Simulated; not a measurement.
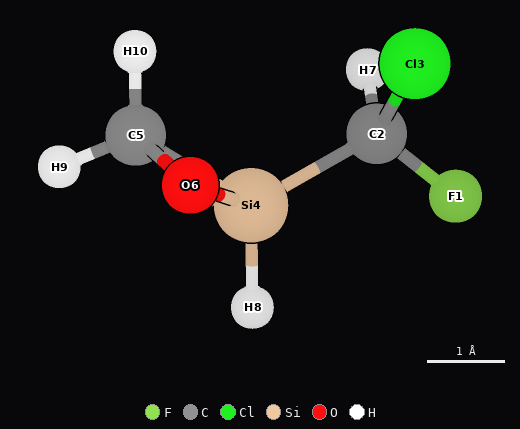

Figure 1. The starting structure (ball-and-stick view, seen at a tilt; atoms are numbered from 1 in the order of the input). Bond lengths as drawn: C–Cl 1.91 Å, C–F 1.38 Å, C–H 1.10 to 1.12 Å, C–O 1.51 Å, C–Si 1.81 to 1.93 Å, H–Si 1.45 Å and O–Si 1.73 Å.

## C2H4ClFOSi: molecular dynamics (part 1 of 5)

The run: molecular dynamics of C2H4ClFOSi, SMILES FC(Cl)[SiH]1CO1. Method and program: RKS r2SCAN-D4/STO-3G.

It belongs to a series of runs on one base structure; here: dynamics from the start. Figures and captions count atoms from 1; the log counts them from 0 in places.

Output
```
Engine: dft, aarch64-unknown-linux-gnu
Functional definition: r2SCAN
  parameter k0 = 0.174
  parameter k1 = 0.065
  parameter a1 = 4.9479
  exchange = r2scan_x(k0 = k0, k1 = k1, a1 = a1)
  correlation = r2scan_c
these checks for a lower state are left out or cut short: stability, starts, cluster_reference, orbital_swaps, neighbouring_geometries, increment
596 factors; integrals over basis functions are off by at most 9.2e-6 eV
mean field evaluation 1: about -26974.5190 eV, gradient 3.2e1 eV
mean field evaluation 2: about -26936.3279 eV, gradient 1.2e2 eV
mean field evaluation 4: about -26978.1423 eV, gradient 7.3e0 eV
mean field evaluation 8: about -26978.2067 eV, gradient 1.3e-1 eV
mean field evaluation 16: about -26978.2068 eV, gradient 3.4e-6 eV
mean field -26978.20679440 eV, -991.4308132087 hartree, gradient 3.4e-6 eV, S^2 0.000000; 0 other end points of the search recorded, 0 dependent functions left out
the calculation of the forces begins
reference -26978.20679987 eV, -991.4308134098 hartree; 32, 32 occupied and 10, 10 virtual orbitals, 596 factors
md step     0: t =     0.00 fs  T =   200.0 K  F+E_penalty+E_count = -26978.26665716 eV  E_kin = 0.206816 eV  conserved = -26978.05984116 eV  (14 SCF iters)
these checks for a lower state are left out or cut short: stability, starts, cluster_reference, orbital_swaps, neighbouring_geometries, increment
596 factors; integrals over basis functions are off by at most 9.1e-6 eV
mean field -26978.20234032 eV, -991.4306495243 hartree, gradient 4.2e-6 eV, S^2 0.000000; 0 other end points of the search recorded, 0 dependent functions left out
the calculation of the forces begins
reference -26978.20234580 eV, -991.4306497258 hartree; 32, 32 occupied and 10, 10 virtual orbitals, 596 factors
md step     1: t =     0.50 fs  T =   195.8 K  F+E_penalty+E_count = -26978.26219933 eV  E_kin = 0.202447 eV  conserved = -26978.05975258 eV  (20 SCF iters)
[... from here on the SCF iterations and repeated set-up lines of each step are left out, up to the last step ...]
md step     2: t =     1.00 fs  T =   184.2 K  F+E_penalty+E_count = -26978.25006227 eV  E_kin = 0.190510 eV  conserved = -26978.05955251 eV  (20 SCF iters)
md step     3: t =     1.50 fs  T =   168.3 K  F+E_penalty+E_count = -26978.23333194 eV  E_kin = 0.174021 eV  conserved = -26978.05931111 eV  (20 SCF iters)
md step     4: t =     2.00 fs  T =   151.5 K  F+E_penalty+E_count = -26978.21578541 eV  E_kin = 0.156687 eV  conserved = -26978.05909792 eV  (20 SCF iters)
md step     5: t =     2.50 fs  T =   137.1 K  F+E_penalty+E_count = -26978.20078293 eV  E_kin = 0.141817 eV  conserved = -26978.05896614 eV  (14 SCF iters)
md step     6: t =     3.00 fs  T =   127.1 K  F+E_penalty+E_count = -26978.19040868 eV  E_kin = 0.131465 eV  conserved = -26978.05894412 eV  (14 SCF iters)
md step     7: t =     3.50 fs  T =   121.8 K  F+E_penalty+E_count = -26978.18501598 eV  E_kin = 0.125985 eV  conserved = -26978.05903118 eV  (14 SCF iters)
md step     8: t =     4.00 fs  T =   120.0 K  F+E_penalty+E_count = -26978.18324244 eV  E_kin = 0.124045 eV  conserved = -26978.05919705 eV  (14 SCF iters)
md step     9: t =     4.50 fs  T =   119.1 K  F+E_penalty+E_count = -26978.18249702 eV  E_kin = 0.123110 eV  conserved = -26978.05938745 eV  (14 SCF iters)
md step    10: t =     5.00 fs  T =   116.3 K  F+E_penalty+E_count = -26978.17983801 eV  E_kin = 0.120305 eV  conserved = -26978.05953316 eV  (20 SCF iters)
md step    11: t =     5.50 fs  T =   109.7 K  F+E_penalty+E_count = -26978.17305910 eV  E_kin = 0.113487 eV  conserved = -26978.05957214 eV  (20 SCF iters)
md step    12: t =     6.00 fs  T =    98.8 K  F+E_penalty+E_count = -26978.16164498 eV  E_kin = 0.102169 eV  conserved = -26978.05947603 eV  (14 SCF iters)
md step    13: t =     6.50 fs  T =    85.0 K  F+E_penalty+E_count = -26978.14717898 eV  E_kin = 0.087906 eV  conserved = -26978.05927256 eV  (13 SCF iters)
md step    14: t =     7.00 fs  T =    71.4 K  F+E_penalty+E_count = -26978.13288121 eV  E_kin = 0.073837 eV  conserved = -26978.05904371 eV  (13 SCF iters)
md step    15: t =     7.50 fs  T =    61.3 K  F+E_penalty+E_count = -26978.12232920 eV  E_kin = 0.063438 eV  conserved = -26978.05889101 eV  (13 SCF iters)
md step    16: t =     8.00 fs  T =    57.1 K  F+E_penalty+E_count = -26978.11790711 eV  E_kin = 0.059027 eV  conserved = -26978.05888053 eV  (13 SCF iters)
md step    17: t =     8.50 fs  T =    58.8 K  F+E_penalty+E_count = -26978.11979570 eV  E_kin = 0.060789 eV  conserved = -26978.05900716 eV  (14 SCF iters)
md step    18: t =     9.00 fs  T =    64.6 K  F+E_penalty+E_count = -26978.12604122 eV  E_kin = 0.066839 eV  conserved = -26978.05920220 eV  (14 SCF iters)
md step    19: t =     9.50 fs  T =    71.8 K  F+E_penalty+E_count = -26978.13359199 eV  E_kin = 0.074215 eV  conserved = -26978.05937724 eV  (14 SCF iters)
md step    20: t =    10.00 fs  T =    77.5 K  F+E_penalty+E_count = -26978.13965771 eV  E_kin = 0.080188 eV  conserved = -26978.05946937 eV  (14 SCF iters)
md step    21: t =    10.50 fs  T =    80.5 K  F+E_penalty+E_count = -26978.14270557 eV  E_kin = 0.083244 eV  conserved = -26978.05946156 eV  (14 SCF iters)
md step    22: t =    11.00 fs  T =    80.6 K  F+E_penalty+E_count = -26978.14276202 eV  E_kin = 0.083386 eV  conserved = -26978.05937622 eV  (14 SCF iters)
md step    23: t =    11.50 fs  T =    79.1 K  F+E_penalty+E_count = -26978.14109236 eV  E_kin = 0.081836 eV  conserved = -26978.05925621 eV  (14 SCF iters)
md step    24: t =    12.00 fs  T =    77.7 K  F+E_penalty+E_count = -26978.13953749 eV  E_kin = 0.080391 eV  conserved = -26978.05914697 eV  (14 SCF iters)
md step    25: t =    12.50 fs  T =    78.0 K  F+E_penalty+E_count = -26978.13979082 eV  E_kin = 0.080706 eV  conserved = -26978.05908450 eV  (14 SCF iters)
md step    26: t =    13.00 fs  T =    81.0 K  F+E_penalty+E_count = -26978.14281292 eV  E_kin = 0.083723 eV  conserved = -26978.05909018 eV  (14 SCF iters)
md step    27: t =    13.50 fs  T =    86.4 K  F+E_penalty+E_count = -26978.14849278 eV  E_kin = 0.089327 eV  conserved = -26978.05916559 eV  (14 SCF iters)
md step    28: t =    14.00 fs  T =    93.2 K  F+E_penalty+E_count = -26978.15562557 eV  E_kin = 0.096334 eV  conserved = -26978.05929161 eV  (14 SCF iters)
md step    29: t =    14.50 fs  T =    99.4 K  F+E_penalty+E_count = -26978.16223233 eV  E_kin = 0.102804 eV  conserved = -26978.05942819 eV  (14 SCF iters)
md step    30: t =    15.00 fs  T =   103.2 K  F+E_penalty+E_count = -26978.16619936 eV  E_kin = 0.106676 eV  conserved = -26978.05952338 eV  (14 SCF iters)
md step    31: t =    15.50 fs  T =   103.1 K  F+E_penalty+E_count = -26978.16609857 eV  E_kin = 0.106570 eV  conserved = -26978.05952899 eV  (14 SCF iters)
md step    32: t =    16.00 fs  T =    99.1 K  F+E_penalty+E_count = -26978.16192048 eV  E_kin = 0.102495 eV  conserved = -26978.05942501 eV  (14 SCF iters)
md step    33: t =    16.50 fs  T =    92.9 K  F+E_penalty+E_count = -26978.15535423 eV  E_kin = 0.096115 eV  conserved = -26978.05923955 eV  (14 SCF iters)
md step    34: t =    17.00 fs  T =    87.3 K  F+E_penalty+E_count = -26978.14932915 eV  E_kin = 0.090284 eV  conserved = -26978.05904556 eV  (14 SCF iters)
md step    35: t =    17.50 fs  T =    85.0 K  F+E_penalty+E_count = -26978.14686507 eV  E_kin = 0.087932 eV  conserved = -26978.05893306 eV  (14 SCF iters)
md step    36: t =    18.00 fs  T =    87.7 K  F+E_penalty+E_count = -26978.14970007 eV  E_kin = 0.090740 eV  conserved = -26978.05895971 eV  (13 SCF iters)
md step    37: t =    18.50 fs  T =    95.1 K  F+E_penalty+E_count = -26978.15741854 eV  E_kin = 0.098301 eV  conserved = -26978.05911707 eV  (13 SCF iters)
md step    38: t =    19.00 fs  T =   104.7 K  F+E_penalty+E_count = -26978.16757913 eV  E_kin = 0.108244 eV  conserved = -26978.05933538 eV  (13 SCF iters)
md step    39: t =    19.50 fs  T =   113.4 K  F+E_penalty+E_count = -26978.17677686 eV  E_kin = 0.117255 eV  conserved = -26978.05952219 eV  (13 SCF iters)
md step    40: t =    20.00 fs  T =   118.4 K  F+E_penalty+E_count = -26978.18207043 eV  E_kin = 0.122466 eV  conserved = -26978.05960472 eV  (13 SCF iters)
md step    41: t =    20.50 fs  T =   118.5 K  F+E_penalty+E_count = -26978.18210899 eV  E_kin = 0.122550 eV  conserved = -26978.05955901 eV  (13 SCF iters)
md step    42: t =    21.00 fs  T =   114.2 K  F+E_penalty+E_count = -26978.17753625 eV  E_kin = 0.118127 eV  conserved = -26978.05940882 eV  (13 SCF iters)
md step    43: t =    21.50 fs  T =   107.8 K  F+E_penalty+E_count = -26978.17064455 eV  E_kin = 0.111435 eV  conserved = -26978.05921005 eV  (14 SCF iters)
md step    44: t =    22.00 fs  T =   102.0 K  F+E_penalty+E_count = -26978.16451286 eV  E_kin = 0.105484 eV  conserved = -26978.05902874 eV  (14 SCF iters)
md step    45: t =    22.50 fs  T =    99.7 K  F+E_penalty+E_count = -26978.16197042 eV  E_kin = 0.103049 eV  conserved = -26978.05892120 eV  (14 SCF iters)
md step    46: t =    23.00 fs  T =   102.3 K  F+E_penalty+E_count = -26978.16470295 eV  E_kin = 0.105783 eV  conserved = -26978.05892003 eV  (14 SCF iters)
md step    47: t =    23.50 fs  T =   110.0 K  F+E_penalty+E_count = -26978.17272933 eV  E_kin = 0.113701 eV  conserved = -26978.05902784 eV  (13 SCF iters)
md step    48: t =    24.00 fs  T =   121.0 K  F+E_penalty+E_count = -26978.18436225 eV  E_kin = 0.125146 eV  conserved = -26978.05921618 eV  (13 SCF iters)
md step    49: t =    24.50 fs  T =   132.7 K  F+E_penalty+E_count = -26978.19666144 eV  E_kin = 0.137230 eV  conserved = -26978.05943105 eV  (13 SCF iters)
md step    50: t =    25.00 fs  T =   141.8 K  F+E_penalty+E_count = -26978.20628391 eV  E_kin = 0.146677 eV  conserved = -26978.05960670 eV  (14 SCF iters)
md step    51: t =    25.50 fs  T =   145.9 K  F+E_penalty+E_count = -26978.21052523 eV  E_kin = 0.150842 eV  conserved = -26978.05968273 eV  (20 SCF iters)
md step    52: t =    26.00 fs  T =   143.7 K  F+E_penalty+E_count = -26978.20825519 eV  E_kin = 0.148628 eV  conserved = -26978.05962751 eV  (19 SCF iters)
md step    53: t =    26.50 fs  T =   136.3 K  F+E_penalty+E_count = -26978.20039022 eV  E_kin = 0.140934 eV  conserved = -26978.05945664 eV  (19 SCF iters)
md step    54: t =    27.00 fs  T =   126.1 K  F+E_penalty+E_count = -26978.18963030 eV  E_kin = 0.130396 eV  conserved = -26978.05923384 eV  (14 SCF iters)
md step    55: t =    27.50 fs  T =   116.4 K  F+E_penalty+E_count = -26978.17946222 eV  E_kin = 0.120415 eV  conserved = -26978.05904711 eV  (13 SCF iters)
md step    56: t =    28.00 fs  T =   110.1 K  F+E_penalty+E_count = -26978.17280364 eV  E_kin = 0.113836 eV  conserved = -26978.05896794 eV  (13 SCF iters)
md step    57: t =    28.50 fs  T =   108.2 K  F+E_penalty+E_count = -26978.17090319 eV  E_kin = 0.111885 eV  conserved = -26978.05901811 eV  (13 SCF iters)
md step    58: t =    29.00 fs  T =   110.1 K  F+E_penalty+E_count = -26978.17300013 eV  E_kin = 0.113837 eV  conserved = -26978.05916337 eV  (13 SCF iters)
md step    59: t =    29.50 fs  T =   113.6 K  F+E_penalty+E_count = -26978.17683719 eV  E_kin = 0.117501 eV  conserved = -26978.05933652 eV  (14 SCF iters)
md step    60: t =    30.00 fs  T =   116.3 K  F+E_penalty+E_count = -26978.17969210 eV  E_kin = 0.120222 eV  conserved = -26978.05947058 eV  (14 SCF iters)
md step    61: t =    30.50 fs  T =   116.0 K  F+E_penalty+E_count = -26978.17942549 eV  E_kin = 0.119902 eV  conserved = -26978.05952349 eV  (14 SCF iters)
md step    62: t =    31.00 fs  T =   111.9 K  F+E_penalty+E_count = -26978.17515624 eV  E_kin = 0.115670 eV  conserved = -26978.05948665 eV  (14 SCF iters)
md step    63: t =    31.50 fs  T =   104.5 K  F+E_penalty+E_count = -26978.16741763 eV  E_kin = 0.108038 eV  conserved = -26978.05937967 eV  (14 SCF iters)
md step    64: t =    32.00 fs  T =    95.4 K  F+E_penalty+E_count = -26978.15786031 eV  E_kin = 0.098621 eV  conserved = -26978.05923937 eV  (13 SCF iters)
md step    65: t =    32.50 fs  T =    86.6 K  F+E_penalty+E_count = -26978.14867499 eV  E_kin = 0.089567 eV  conserved = -26978.05910791 eV  (12 SCF iters)
md step    66: t =    33.00 fs  T =    80.2 K  F+E_penalty+E_count = -26978.14192828 eV  E_kin = 0.082907 eV  conserved = -26978.05902150 eV  (13 SCF iters)
md step    67: t =    33.50 fs  T =    77.3 K  F+E_penalty+E_count = -26978.13898125 eV  E_kin = 0.079978 eV  conserved = -26978.05900311 eV  (13 SCF iters)
md step    68: t =    34.00 fs  T =    78.4 K  F+E_penalty+E_count = -26978.14011930 eV  E_kin = 0.081061 eV  conserved = -26978.05905845 eV  (14 SCF iters)
md step    69: t =    34.50 fs  T =    82.5 K  F+E_penalty+E_count = -26978.14448125 eV  E_kin = 0.085312 eV  conserved = -26978.05916959 eV  (14 SCF iters)
md step    70: t =    35.00 fs  T =    88.0 K  F+E_penalty+E_count = -26978.15034472 eV  E_kin = 0.091046 eV  conserved = -26978.05929913 eV  (14 SCF iters)
md step    71: t =    35.50 fs  T =    93.1 K  F+E_penalty+E_count = -26978.15572132 eV  E_kin = 0.096322 eV  conserved = -26978.05939972 eV  (14 SCF iters)
md step    72: t =    36.00 fs  T =    96.4 K  F+E_penalty+E_count = -26978.15909621 eV  E_kin = 0.099665 eV  conserved = -26978.05943115 eV  (14 SCF iters)
md step    73: t =    36.50 fs  T =    97.3 K  F+E_penalty+E_count = -26978.16002754 eV  E_kin = 0.100644 eV  conserved = -26978.05938378 eV  (14 SCF iters)
md step    74: t =    37.00 fs  T =    96.7 K  F+E_penalty+E_count = -26978.15928760 eV  E_kin = 0.100004 eV  conserved = -26978.05928388 eV  (14 SCF iters)
md step    75: t =    37.50 fs  T =    96.0 K  F+E_penalty+E_count = -26978.15843032 eV  E_kin = 0.099244 eV  conserved = -26978.05918653 eV  (14 SCF iters)
md step    76: t =    38.00 fs  T =    96.5 K  F+E_penalty+E_count = -26978.15895466 eV  E_kin = 0.099811 eV  conserved = -26978.05914340 eV  (14 SCF iters)
md step    77: t =    38.50 fs  T =    99.0 K  F+E_penalty+E_count = -26978.16151313 eV  E_kin = 0.102337 eV  conserved = -26978.05917649 eV  (14 SCF iters)
md step    78: t =    39.00 fs  T =   102.8 K  F+E_penalty+E_count = -26978.16557502 eV  E_kin = 0.106305 eV  conserved = -26978.05926970 eV  (14 SCF iters)
md step    79: t =    39.50 fs  T =   106.7 K  F+E_penalty+E_count = -26978.16967714 eV  E_kin = 0.110298 eV  conserved = -26978.05937891 eV  (14 SCF iters)
md step    80: t =    40.00 fs  T =   108.9 K  F+E_penalty+E_count = -26978.17208713 eV  E_kin = 0.112629 eV  conserved = -26978.05945821 eV  (14 SCF iters)
md step    81: t =    40.50 fs  T =   108.4 K  F+E_penalty+E_count = -26978.17152929 eV  E_kin = 0.112053 eV  conserved = -26978.05947597 eV  (13 SCF iters)
md step    82: t =    41.00 fs  T =   104.7 K  F+E_penalty+E_count = -26978.16768674 eV  E_kin = 0.108261 eV  conserved = -26978.05942532 eV  (13 SCF iters)
md step    83: t =    41.50 fs  T =    98.6 K  F+E_penalty+E_count = -26978.16131780 eV  E_kin = 0.101994 eV  conserved = -26978.05932364 eV  (14 SCF iters)
md step    84: t =    42.00 fs  T =    91.7 K  F+E_penalty+E_count = -26978.15398634 eV  E_kin = 0.094780 eV  conserved = -26978.05920609 eV  (14 SCF iters)
md step    85: t =    42.50 fs  T =    85.5 K  F+E_penalty+E_count = -26978.14751824 eV  E_kin = 0.088406 eV  conserved = -26978.05911208 eV  (14 SCF iters)
md step    86: t =    43.00 fs  T =    81.5 K  F+E_penalty+E_count = -26978.14337733 eV  E_kin = 0.084303 eV  conserved = -26978.05907425 eV  (14 SCF iters)
md step    87: t =    43.50 fs  T =    80.3 K  F+E_penalty+E_count = -26978.14215508 eV  E_kin = 0.083048 eV  conserved = -26978.05910719 eV  (14 SCF iters)
md step    88: t =    44.00 fs  T =    81.4 K  F+E_penalty+E_count = -26978.14334164 eV  E_kin = 0.084140 eV  conserved = -26978.05920207 eV  (14 SCF iters)
md step    89: t =    44.50 fs  T =    83.3 K  F+E_penalty+E_count = -26978.14546793 eV  E_kin = 0.086140 eV  conserved = -26978.05932819 eV  (14 SCF iters)
md step    90: t =    45.00 fs  T =    84.3 K  F+E_penalty+E_count = -26978.14660327 eV  E_kin = 0.087165 eV  conserved = -26978.05943826 eV  (14 SCF iters)
md step    91: t =    45.50 fs  T =    82.8 K  F+E_penalty+E_count = -26978.14508692 eV  E_kin = 0.085601 eV  conserved = -26978.05948599 eV  (14 SCF iters)
md step    92: t =    46.00 fs  T =    78.1 K  F+E_penalty+E_count = -26978.14024122 eV  E_kin = 0.080796 eV  conserved = -26978.05944485 eV  (13 SCF iters)
md step    93: t =    46.50 fs  T =    71.0 K  F+E_penalty+E_count = -26978.13277177 eV  E_kin = 0.073449 eV  conserved = -26978.05932256 eV  (13 SCF iters)
md step    94: t =    47.00 fs  T =    63.3 K  F+E_penalty+E_count = -26978.12463621 eV  E_kin = 0.065475 eV  conserved = -26978.05916159 eV  (13 SCF iters)
md step    95: t =    47.50 fs  T =    57.4 K  F+E_penalty+E_count = -26978.11838464 eV  E_kin = 0.059364 eV  conserved = -26978.05902040 eV  (13 SCF iters)
md step    96: t =    48.00 fs  T =    55.4 K  F+E_penalty+E_count = -26978.11624724 eV  E_kin = 0.057298 eV  conserved = -26978.05894889 eV  (13 SCF iters)
md step    97: t =    48.50 fs  T =    58.4 K  F+E_penalty+E_count = -26978.11935875 eV  E_kin = 0.060391 eV  conserved = -26978.05896788 eV  (13 SCF iters)
md step    98: t =    49.00 fs  T =    66.1 K  F+E_penalty+E_count = -26978.12741886 eV  E_kin = 0.068351 eV  conserved = -26978.05906816 eV  (13 SCF iters)
md step    99: t =    49.50 fs  T =    77.0 K  F+E_penalty+E_count = -26978.13884035 eV  E_kin = 0.079625 eV  conserved = -26978.05921549 eV  (13 SCF iters)
md step   100: t =    50.00 fs  T =    88.9 K  F+E_penalty+E_count = -26978.15127923 eV  E_kin = 0.091915 eV  conserved = -26978.05936453 eV  (14 SCF iters)
md step   101: t =    50.50 fs  T =    99.5 K  F+E_penalty+E_count = -26978.16235350 eV  E_kin = 0.102883 eV  conserved = -26978.05947071 eV  (14 SCF iters)
md step   102: t =    51.00 fs  T =   107.2 K  F+E_penalty+E_count = -26978.17034849 eV  E_kin = 0.110845 eV  conserved = -26978.05950301 eV  (14 SCF iters)
md step   103: t =    51.50 fs  T =   111.4 K  F+E_penalty+E_count = -26978.17470204 eV  E_kin = 0.115245 eV  conserved = -26978.05945710 eV  (14 SCF iters)
md step   104: t =    52.00 fs  T =   112.9 K  F+E_penalty+E_count = -26978.17609885 eV  E_kin = 0.116747 eV  conserved = -26978.05935157 eV  (14 SCF iters)
md step   105: t =    52.50 fs  T =   113.1 K  F+E_penalty+E_count = -26978.17616331 eV  E_kin = 0.116937 eV  conserved = -26978.05922585 eV  (14 SCF iters)
md step   106: t =    53.00 fs  T =   113.8 K  F+E_penalty+E_count = -26978.17685042 eV  E_kin = 0.117727 eV  conserved = -26978.05912340 eV  (14 SCF iters)
md step   107: t =    53.50 fs  T =   116.7 K  F+E_penalty+E_count = -26978.17976443 eV  E_kin = 0.120687 eV  conserved = -26978.05907779 eV  (14 SCF iters)
md step   108: t =    54.00 fs  T =   122.4 K  F+E_penalty+E_count = -26978.18562773 eV  E_kin = 0.126525 eV  conserved = -26978.05910298 eV  (14 SCF iters)
md step   109: t =    54.50 fs  T =   130.4 K  F+E_penalty+E_count = -26978.19405829 eV  E_kin = 0.134869 eV  conserved = -26978.05918968 eV  (14 SCF iters)
md step   110: t =    55.00 fs  T =   139.6 K  F+E_penalty+E_count = -26978.20370821 eV  E_kin = 0.144398 eV  conserved = -26978.05931050 eV  (14 SCF iters)
md step   111: t =    55.50 fs  T =   148.2 K  F+E_penalty+E_count = -26978.21269352 eV  E_kin = 0.153265 eV  conserved = -26978.05942866 eV  (21 SCF iters)
md step   112: t =    56.00 fs  T =   154.4 K  F+E_penalty+E_count = -26978.21916052 eV  E_kin = 0.159648 eV  conserved = -26978.05951237 eV  (21 SCF iters)
md step   113: t =    56.50 fs  T =   156.9 K  F+E_penalty+E_count = -26978.22178745 eV  E_kin = 0.162244 eV  conserved = -26978.05954362 eV  (20 SCF iters)
md step   114: t =    57.00 fs  T =   155.3 K  F+E_penalty+E_count = -26978.22007585 eV  E_kin = 0.160556 eV  conserved = -26978.05951997 eV  (20 SCF iters)
md step   115: t =    57.50 fs  T =   149.8 K  F+E_penalty+E_count = -26978.21439365 eV  E_kin = 0.154942 eV  conserved = -26978.05945142 eV  (19 SCF iters)
md step   116: t =    58.00 fs  T =   141.6 K  F+E_penalty+E_count = -26978.20582162 eV  E_kin = 0.146467 eV  conserved = -26978.05935490 eV  (19 SCF iters)
md step   117: t =    58.50 fs  T =   132.1 K  F+E_penalty+E_count = -26978.19587442 eV  E_kin = 0.136620 eV  conserved = -26978.05925419 eV  (14 SCF iters)
md step   118: t =    59.00 fs  T =   122.8 K  F+E_penalty+E_count = -26978.18611992 eV  E_kin = 0.126943 eV  conserved = -26978.05917704 eV  (13 SCF iters)
md step   119: t =    59.50 fs  T =   114.7 K  F+E_penalty+E_count = -26978.17774371 eV  E_kin = 0.118597 eV  conserved = -26978.05914712 eV  (13 SCF iters)
md step   120: t =    60.00 fs  T =   108.3 K  F+E_penalty+E_count = -26978.17119176 eV  E_kin = 0.112021 eV  conserved = -26978.05917071 eV  (13 SCF iters)
md step   121: t =    60.50 fs  T =   103.3 K  F+E_penalty+E_count = -26978.16608233 eV  E_kin = 0.106852 eV  conserved = -26978.05923012 eV  (13 SCF iters)
md step   122: t =    61.00 fs  T =    98.8 K  F+E_penalty+E_count = -26978.16147795 eV  E_kin = 0.102185 eV  conserved = -26978.05929287 eV  (13 SCF iters)
md step   123: t =    61.50 fs  T =    93.9 K  F+E_penalty+E_count = -26978.15639275 eV  E_kin = 0.097066 eV  conserved = -26978.05932650 eV  (13 SCF iters)
md step   124: t =    62.00 fs  T =    88.0 K  F+E_penalty+E_count = -26978.15028275 eV  E_kin = 0.090967 eV  conserved = -26978.05931615 eV  (13 SCF iters)
```

Time and hardware: the r2SCAN-D4/STO-3G dynamics run behind this (10 atoms in its input) took 21 min of wall time on one thread of Arm Neoverse V1, with a peak memory of 0.096 GiB. The command was `dft run input.yaml --threads 1 --pin off --max-ram 2048MiB --backend cpu --events-out ev --progress --plain --runs-dir out`. The host was shared, so the time is rough. The program was a development build.
